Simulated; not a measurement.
**MoSe: a scan of the volume**

This session on MoSe sets out to follow energy and moments against volume.

Method: DFT PBEsol, scalar-relativistic, plane waves, PAW.

1 further run of the same task is left out (set aside as unsound or not needed). Runs told in other sessions of the task aren't counted.

## (1) The starting structure

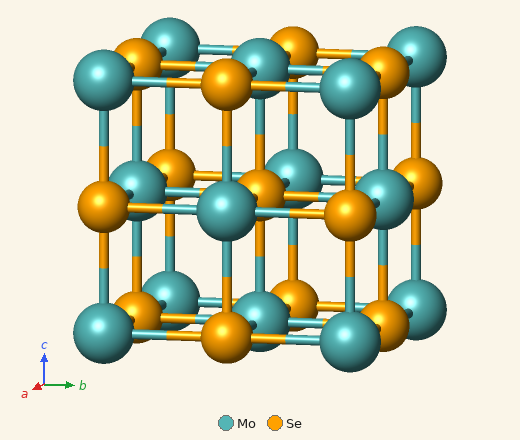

Start, viewed slightly off an axis; molybdenum teal, selenium orange. Atoms on the faces are drawn again on the opposite ones. The cell drawn here is the conventional one.

As a file:

```xyz
2
Lattice="0.0000 2.5749 2.5749 2.5749 0.0000 2.5749 2.5749 2.5749 0.0000" Properties=species:S:1:pos:R:3 pbc="T T T"
Mo    0.0000    0.0000    0.0000
Se    2.5749    2.5749    2.5749
```

This cell was relaxed beforehand with the same method: volume 17.07 Å³/atom, gap on the mesh none (metal).

This is a hypothetical structure, made by putting the elements on a prototype's sites.

## (2) V/V0 = 0.8, start: antiferromagnetic, doubled cell, propagation vector (0, 1/2, 1/2)

input.yaml

```yaml
crystal:
  lattice:
    - [0.0, 2.3902805475, 2.3902805475]
    - [4.780561095, 2.3902805475, 2.3902805475]
    - [4.780561095, 4.780561095, 0.0]
  atoms:
    - { symbol: Mo, position: [1.0, 0.0, 0.0], spin: 2.0 }
    - { symbol: Se, position: [0.5, 0.5, 0.0] }
    - { symbol: Mo, position: [1.0, 0.0, 0.5], spin: -2.0 }
    - { symbol: Se, position: [0.5, 0.5, 0.5] }
basis:
  ecutwfc: 420
kpoints:
  mp_grid: { grid: [14, 14, 7] }
hamiltonian:
  xc: pbesol
scf:
  occupations: { method: gaussian, width: 0.1 }
  lower_state_search: "off"
output:
  forces: true
  stress: true
  eigenvalues: true
  populations: true
magnetization:
  spin_polarized: true
```

Command:

```console
$ dft run input.yaml --threads 1 --pin off --max-ram 2560MiB --backend cpu --events-out ev --progress --plain --runs-dir out
```

The log of the run (excerpt; [...] marks lines left out):

```text
Warning: RAYON_NUM_THREADS=1 ignored (pool sized by the plan → 1); use --threads N
[...]
Pseudopotentials: kind: paw
Pseudopotential: Mo, paw, valence charge 14, recommended cutoff 420 eV (normal), Mo.paw
Pseudopotential: Se, paw, valence charge 16, recommended cutoff 420 eV (normal), Se.paw
Functional definition: PBEsol
[...]
Crystal: 4 atoms, lattice volume = 54.627 Å³
Basis set: ecut = 420 eV, 1055 PW (Γ), FFT grids on a1, a2−a3, −a1+a2, exchange–correlation on 48×48×64 points (8 copies of the dense FFT grid, shifted against one another)
Bands: 39, of which v1, the nominal top of the filled ones, is band 30 counted from 1 (29 counted from 0)
Symmetry: 16 space group operations
Space group: P4/mmm (ITA 123), of the structure as read, at distance tolerance 3.8e-5 Å
Magnetic group: BNS 123.350 (UNI 1010), of the structure as read, at distance tolerance 3.8e-5 Å
k-points: 144 of 1372
[...]
Starting moments: Σ|m| = 4 μB on 2 of 4 sites
Starting magnetic order: antiferromagnet; a translation exchanges its spin sublattices: spin-degenerate at every k-point
[...]
SCF iter   1: F=—  HF=-20639.234144 eV  |F-HF|=—  |Δ(HF+E_count)|=         —  Δρ=6.17e-2 (↑6.17e-2 ↓6.17e-2)  dr2=2.28e0  dr2_m=1.50e0  M=0.000 μB ∫|m|=1.951 μB  β_m=0.30  ethr=3.10e-3  ⟨swp⟩=5.3  Hψ=20239  notcnv=0  defer=2
[...]
spin=Collinear: Kerker preconditioning applied to the charge; magnetization (m = ρ↑ − ρ↓) channel mixes plain (no charge-response kernel on spin).
[...]
WARN: the starting moments were not kept: the SCF closed with an absolute magnetisation of 1.5e-6 μB, where they sum to 4 μB in size (2 sites). That is at most 0.1 of that sum. Measured as dr2_m measures the in/out step, that magnetisation stands 2.9e-13 eV from none, at or under the [...]
SCF converged after 16 iterations
Magnetization: 0.0000 μB (30.0000 up, 30.0000 down)
Absolute magnetization: 0.0000 μB (∫|ρ↑−ρ↓|, with the PAW one-centre terms)
Spin contamination: 0.0000 ħ² per cell (⟨S²⟩ above its minimum at these occupations)
Per-site moments (μB) at R_I (Å): [(-1.3342813474488486e-7, 0.98599072584375), (1.232807411276168e-7, 0.98599072584375), (1.3342813474488486e-7, 0.98599072584375), (-1.232807411276168e-7, 0.98599072584375)]
Free energy (F): -20639.239205 eV
[...]
E sigma→0 (E₀):  -20639.229347 eV
Entropy (-TS):   -0.019716 eV (-4.929 meV/atom)
Fermi energy:    22.531313 eV
[...]
--- Forces (eV/Å), atoms counted from 1 ---
  atom   1  Mo     0.00000000    -0.00000000    -0.00000000
  atom   2  Se     0.00000000    -0.00000000    -0.00000000
  atom   3  Mo     0.00000000    -0.00000000     0.00000000
  atom   4  Se     0.00000000    -0.00000000     0.00000000
[...]
--- Stress (GPa, compression-positive) ---
       59.368969       0.000000       0.000000
        0.000000      59.368958      -0.000000
        0.000000      -0.000000      59.368958
  P = ⅓ Tr σ = 59.3690 GPa (593.690 kbar)
--- Band table (eV; the first three rows and the last of 288) ---
[...]
--- Löwdin populations: 4 sites ---
  site symbol       q [e]    m [muB]
     0     Mo     14.1682    -0.0000
     1     Se     15.6789     0.0000
     2     Mo     14.1682     0.0000
     3     Se     15.6789    -0.0000
  spilling = 0.005095 (of n_electrons = 60.000000)
```

Run time: 56 s. Hardware: 1 thread of Intel Xeon at 2.50GHz (Skylake/Cascade Lake), shared host; peak memory 0.62 GiB.

This run gives -5159.8073 eV/atom at zero smearing, pressure 59.37 GPa and no gap on the mesh. The moments have vanished. The log warns that the starting moments were lost.

## (3) V/V0 = 0.86, start: antiferromagnetic, doubled cell, propagation vector (0, 1/2, 1/2)

Changes to input.yaml since step 2:

```diff
@@ -2,5 +2,5 @@
   lattice:
-    - [0.0, 2.3902805475, 2.3902805475]
-    - [4.780561095, 2.3902805475, 2.3902805475]
-    - [4.780561095, 4.780561095, 0.0]
+    - [0.0, 2.4486029321, 2.4486029321]
+    - [4.8972058643, 2.4486029321, 2.4486029321]
+    - [4.8972058643, 4.8972058643, 0.0]
   atoms:
```

Command:

```console
$ dft run input.yaml --threads 1 --pin off --max-ram 2560MiB --backend cpu --events-out ev --progress --plain --runs-dir out
```

The log of the run (excerpt; [...] marks lines left out):

```text
Warning: RAYON_NUM_THREADS=1 ignored (pool sized by the plan → 1); use --threads N
[...]
[... 4 set-up lines as earlier in the session ...]
[...]
Crystal: 4 atoms, lattice volume = 58.724 Å³
Basis set: ecut = 420 eV, 1125 PW (Γ), FFT grids on a1, a2−a3, −a1+a2, exchange–correlation on 48×48×72 points (8 copies of the dense FFT grid, shifted against one another)
Bands: 39, of which v1, the nominal top of the filled ones, is band 30 counted from 1 (29 counted from 0)
[... 1 set-up line as earlier in the session ...]
Space group: P4/mmm (ITA 123), of the structure as read, at distance tolerance 3.9e-5 Å
Magnetic group: BNS 123.350 (UNI 1010), of the structure as read, at distance tolerance 3.9e-5 Å
k-points: 144 of 1372
[...]
Starting moments: Σ|m| = 4 μB on 2 of 4 sites
[...]
WARN: the starting moments were not kept: the SCF closed with an absolute magnetisation of 3.9e-5 μB, where they sum to 4 μB in size (2 sites). That is at most 0.1 of that sum. Measured as dr2_m measures the in/out step, that magnetisation stands 2.0e-10 eV from none, at or under the [...]
Per-site moments (μB) at R_I (Å): [(-1.399958260704142e-5, 1.0100487095015624), (8.732545765014233e-7, 1.0100487095015627), (1.3999582607041421e-5, 1.0100487095015627), (-8.732545765014218e-7, 1.0100487095015624)]
Free energy (F): -20640.413857 eV
[...]
E sigma→0 (E₀):  -20640.403238 eV
Entropy (-TS):   -0.021238 eV (-5.309 meV/atom)
Fermi energy:    20.731195 eV
[...]
--- Forces (eV/Å), atoms counted from 1 ---
  atom   1  Mo     0.00000000     0.00000000     0.00000000
  atom   2  Se    -0.00000000    -0.00000000     0.00000000
  atom   3  Mo    -0.00000000     0.00000000     0.00000000
  atom   4  Se     0.00000000     0.00000000    -0.00000000
[...]
--- Stress (GPa, compression-positive) ---
       33.988994      -0.000000      -0.000000
       -0.000000      33.988934      -0.000000
       -0.000000       0.000000      33.988934
  P = ⅓ Tr σ = 33.9890 GPa (339.890 kbar)
--- Band table (eV; the first three rows and the last of 288) ---
[...]
--- Löwdin populations: 4 sites ---
  site symbol       q [e]    m [muB]
     0     Mo     14.0955    -0.0000
     1     Se     15.7624     0.0000
     2     Mo     14.0955     0.0000
     3     Se     15.7624    -0.0000
  spilling = 0.004736 (of n_electrons = 60.000000)
```

Wall time 63 s (1 thread of Intel Xeon at 2.50GHz (Skylake/Cascade Lake), shared host); peak memory 0.64 GiB.

Read-out: -5160.1008 eV/atom at zero smearing, pressure 33.99 GPa and no gap on the mesh. The moments have vanished. The log warns that the starting moments were lost.

## (4) V/V0 = 0.92, start: antiferromagnetic, doubled cell, propagation vector (0, 1/2, 1/2)

Changes to input.yaml since step 3:

```diff
@@ -2,5 +2,5 @@
   lattice:
-    - [0.0, 2.4486029321, 2.4486029321]
-    - [4.8972058643, 2.4486029321, 2.4486029321]
-    - [4.8972058643, 4.8972058643, 0.0]
+    - [0.0, 2.5042719588, 2.5042719588]
+    - [5.0085439175, 2.5042719588, 2.5042719588]
+    - [5.0085439175, 5.0085439175, 0.0]
   atoms:
```

Command:

```console
$ dft run input.yaml --threads 1 --pin off --max-ram 2560MiB --backend cpu --events-out ev --progress --plain --runs-dir out
```

The log of the run (excerpt; [...] marks lines left out):

```text
Warning: RAYON_NUM_THREADS=1 ignored (pool sized by the plan → 1); use --threads N
[...]
[... 4 set-up lines as earlier in the session ...]
[...]
Crystal: 4 atoms, lattice volume = 62.821 Å³
Basis set: ecut = 420 eV, 1245 PW (Γ), FFT grids on a1, a2−a3, −a1+a2, exchange–correlation on 48×48×72 points (8 copies of the dense FFT grid, shifted against one another)
Bands: 39, of which v1, the nominal top of the filled ones, is band 30 counted from 1 (29 counted from 0)
[... 1 set-up line as earlier in the session ...]
Space group: P4/mmm (ITA 123), of the structure as read, at distance tolerance 4.0e-5 Å
Magnetic group: BNS 123.350 (UNI 1010), of the structure as read, at distance tolerance 4.0e-5 Å
k-points: 144 of 1372
[...]
Starting moments: Σ|m| = 4 μB on 2 of 4 sites
[...]
WARN: the starting moments were not kept: the SCF closed with an absolute magnetisation of 9.7e-5 μB, where they sum to 4 μB in size (2 sites). That is at most 0.1 of that sum. Measured as dr2_m measures the in/out step, that magnetisation stands 1.3e-9 eV from none, at or under the [...]
Per-site moments (μB) at R_I (Å): [(3.59443844685725e-5, 1.033012182984375), (-1.1716580141009635e-6, 1.033012182984375), (-3.59443844685725e-5, 1.033012182984375), (1.1716580141009635e-6, 1.033012182984375)]
Free energy (F): -20641.040831 eV
[...]
E sigma→0 (E₀):  -20641.029085 eV
Entropy (-TS):   -0.023492 eV (-5.873 meV/atom)
Fermi energy:    19.147015 eV
[...]
--- Forces (eV/Å), atoms counted from 1 ---
  atom   1  Mo    -0.00000000    -0.00000000     0.00000000
  atom   2  Se    -0.00000000     0.00000000    -0.00000000
  atom   3  Mo     0.00000000     0.00000000     0.00000000
  atom   4  Se     0.00000000     0.00000000    -0.00000000
[...]
--- Stress (GPa, compression-positive) ---
       16.075357       0.000000      -0.000000
        0.000000      16.075370      -0.000000
       -0.000000      -0.000000      16.075370
  P = ⅓ Tr σ = 16.0754 GPa (160.754 kbar)
--- Band table (eV; the first three rows and the last of 288) ---
[...]
--- Löwdin populations: 4 sites ---
  site symbol       q [e]    m [muB]
     0     Mo     14.0308     0.0000
     1     Se     15.8366    -0.0000
     2     Mo     14.0308    -0.0000
     3     Se     15.8366     0.0000
  spilling = 0.004418 (of n_electrons = 60.000000)
```

It took 69 s on 1 thread of Intel Xeon at 2.50GHz (Skylake/Cascade Lake), shared host; peak memory 0.66 GiB.

This run gives -5160.2573 eV/atom at zero smearing, pressure 16.08 GPa and no gap on the mesh. The moments have vanished. The log warns that the starting moments were lost.

## (5) V/V0 = 0.96, start: antiferromagnetic, doubled cell, propagation vector (0, 1/2, 1/2)

Changes to input.yaml since step 4:

```diff
@@ -2,5 +2,5 @@
   lattice:
-    - [0.0, 2.5042719588, 2.5042719588]
-    - [5.0085439175, 2.5042719588, 2.5042719588]
-    - [5.0085439175, 5.0085439175, 0.0]
+    - [0.0, 2.5400521065, 2.5400521065]
+    - [5.0801042131, 2.5400521065, 2.5400521065]
+    - [5.0801042131, 5.0801042131, 0.0]
   atoms:
@@ -24,2 +24,6 @@
   populations: true
+  write_density: true
+  write_potential: true
+  elf: true
+  volumetric_format: npy
 magnetization:
```

Command:

```console
$ dft run input.yaml --threads 1 --pin off --max-ram 2560MiB --backend cpu --events-out ev --progress --plain --runs-dir out
```

The log of the run (excerpt; [...] marks lines left out):

```text
Warning: RAYON_NUM_THREADS=1 ignored (pool sized by the plan → 1); use --threads N
[...]
[... 4 set-up lines as earlier in the session ...]
[...]
Crystal: 4 atoms, lattice volume = 65.552 Å³
Basis set: ecut = 420 eV, 1281 PW (Γ), exchange–correlation on 50×90×100 points (8 copies of the dense FFT grid, shifted against one another)
Bands: 39, of which v1, the nominal top of the filled ones, is band 30 counted from 1 (29 counted from 0)
[... 2 set-up lines as earlier in the session ...]
Magnetic group: BNS 123.350 (UNI 1010), of the structure as read, at distance tolerance 4.0e-5 Å
k-points: 144 of 1372
[...]
Starting moments: Σ|m| = 4 μB on 2 of 4 sites
Starting magnetic order: antiferromagnet; a translation exchanges its spin sublattices: spin-degenerate at every k-point
[...]
WARN: the starting moments were not kept: the SCF closed with an absolute magnetisation of 6.5e-4 μB, where they sum to 4 μB in size (2 sites). That is at most 0.1 of that sum. Measured as dr2_m measures the in/out step, that magnetisation stands 6.0e-8 eV from none, at or under the [...]
Per-site moments (μB) at R_I (Å): [(0.00024622663017988733, 1.0477714939415625), (-6.498687594143815e-6, 1.0477714939415625), (-0.00024622663017988733, 1.0477714939415625), (6.498687594143815e-6, 1.0477714939415625)]
Free energy (F): -20641.235710 eV
[...]
E sigma→0 (E₀):  -20641.223153 eV
Entropy (-TS):   -0.025115 eV (-6.279 meV/atom)
Fermi energy:    18.192694 eV
[...]
--- Forces (eV/Å), atoms counted from 1 ---
  atom   1  Mo     0.00000000    -0.00000000     0.00000000
  atom   2  Se     0.00000000    -0.00000000     0.00000000
  atom   3  Mo     0.00000000     0.00000000    -0.00000000
  atom   4  Se     0.00000000     0.00000000     0.00000000
[...]
--- Stress (GPa, compression-positive) ---
        7.126055       0.000000       0.000000
        0.000000       7.126039       0.000000
        0.000000       0.000000       7.126039
  P = ⅓ Tr σ = 7.1260 GPa (71.260 kbar)
--- Band table (eV; the first three rows and the last of 288) ---
[...]
--- Löwdin populations: 4 sites ---
  site symbol       q [e]    m [muB]
     0     Mo     13.9917     0.0003
     1     Se     15.8815    -0.0000
     2     Mo     13.9917    -0.0003
     3     Se     15.8815     0.0000
  spilling = 0.004228 (of n_electrons = 60.000000)
```

Wall time 1.8 min (1 thread of Intel Xeon at 2.50GHz (Skylake/Cascade Lake), shared host); peak memory 0.71 GiB.

Site by site:

| atom | Löwdin electrons |
| --- | --- |
| Mo1 | 13.99 |
| Se2 | 15.88 |
| Mo3 | 13.99 |
| Se4 | 15.88 |

The Löwdin counts miss 0.25 of the 60 electrons, which the atomic orbitals do not span, so they are no charges.

The maps below are laid out on this run's own conventional cell (a, b, c = 5.080, 5.080, 5.080 Å).

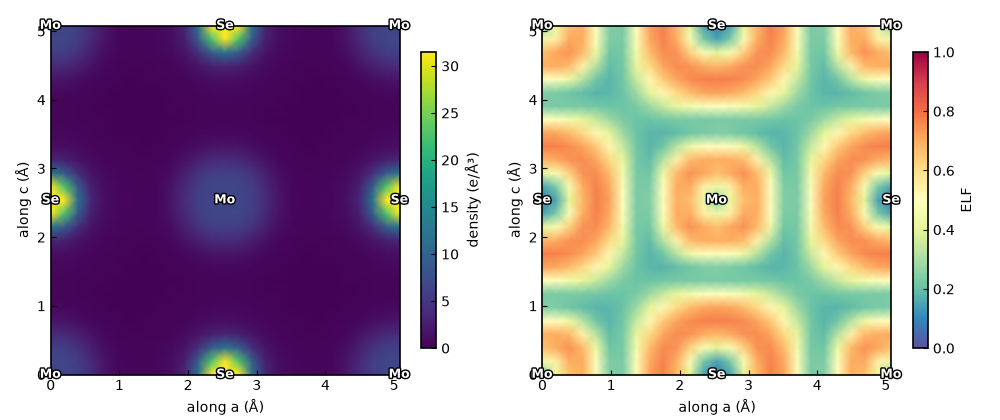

Density (left) and ELF (right) in a lattice plane of the grid's cell (edges 5.08 and 5.08 Å, at 0.000 of the third edge), which holds Mo and Se. Only atoms in the plane are labelled; the density scale stops at 31.48 e/Å³. Both are smooth fields of the valence electrons: close to the nuclei they are not physical.

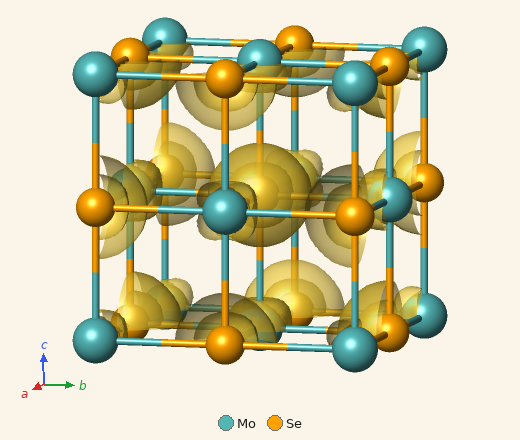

Surface of ELF = 0.71, drawn in one cell.

Maxima of ELF outside the ion cores: 0.77 in the shell around Se, 0.8 Å from Se.

Read-out: -5160.3058 eV/atom at zero smearing, pressure 7.13 GPa and no gap on the mesh. The moments have vanished. The log warns that the starting moments were lost.

## (6) V/V0 = 1.04, start: antiferromagnetic, doubled cell, propagation vector (0, 1/2, 1/2)

Changes to input.yaml since step 5:

```diff
@@ -2,5 +2,5 @@
   lattice:
-    - [0.0, 2.5400521065, 2.5400521065]
-    - [5.0801042131, 2.5400521065, 2.5400521065]
-    - [5.0801042131, 5.0801042131, 0.0]
+    - [0.0, 2.6087351781, 2.6087351781]
+    - [5.2174703561, 2.6087351781, 2.6087351781]
+    - [5.2174703561, 5.2174703561, 0.0]
   atoms:
@@ -24,6 +24,2 @@
   populations: true
-  write_density: true
-  write_potential: true
-  elf: true
-  volumetric_format: npy
 magnetization:
```

Command:

```console
$ dft run input.yaml --threads 1 --pin off --max-ram 2560MiB --backend cpu --events-out ev --progress --plain --runs-dir out
```

The log of the run (excerpt; [...] marks lines left out):

```text
[...]
SCF converged after 17 iterations
Magnetization: 0.0000 μB (30.0000 up, 30.0000 down)
Absolute magnetization: 3.8194 μB (∫|ρ↑−ρ↓|, with the PAW one-centre terms)
Spin contamination: 1.5425 ħ² per cell (⟨S²⟩ above its minimum at these occupations)
Per-site moments (μB) at R_I (Å): [(1.4464746224765093, 1.0761032609456251), (-0.01855298972045663, 1.0761032609456251), (-1.4464746224765093, 1.0761032609456251), (0.018552989720456627, 1.0761032609456251)]
Free energy (F): -20641.331683 eV
[...]
E sigma→0 (E₀):  -20641.321427 eV
Entropy (-TS):   -0.020513 eV (-5.128 meV/atom)
Fermi energy:    16.580256 eV
[...]
--- Forces (eV/Å), atoms counted from 1 ---
  atom   1  Mo     0.00000000    -0.00000000     0.00000000
  atom   2  Se    -0.00000000    -0.00000000    -0.00000000
  atom   3  Mo     0.00000000     0.00000000     0.00000000
  atom   4  Se     0.00000000     0.00000000     0.00000000
[...]
--- Stress (GPa, compression-positive) ---
       -0.909547      -0.000000       0.000000
        0.000000       0.417301      -0.000000
       -0.000000      -0.000000       0.417301
  P = ⅓ Tr σ = -0.0250 GPa (-0.250 kbar)
--- Band table (eV; the first three rows and the last of 288) ---
[...]
--- Löwdin populations: 4 sites ---
  site symbol       q [e]    m [muB]
     0     Mo     13.8591     1.8789
     1     Se     16.0290    -0.0199
     2     Mo     13.8591    -1.8789
     3     Se     16.0290     0.0199
  spilling = 0.003730 (of n_electrons = 60.000000)
```

It took 75 s on 1 thread of Intel Xeon at 2.50GHz (Skylake/Cascade Lake), shared host; peak memory 0.74 GiB.

Read-out: -5160.3304 eV/atom at zero smearing, pressure -0.02 GPa and no gap on the mesh. Site moments in spheres: Mo +1.45, Mo -1.45 μB; cell moment 0.00 μB.

(Continued in part 2 of 2.)
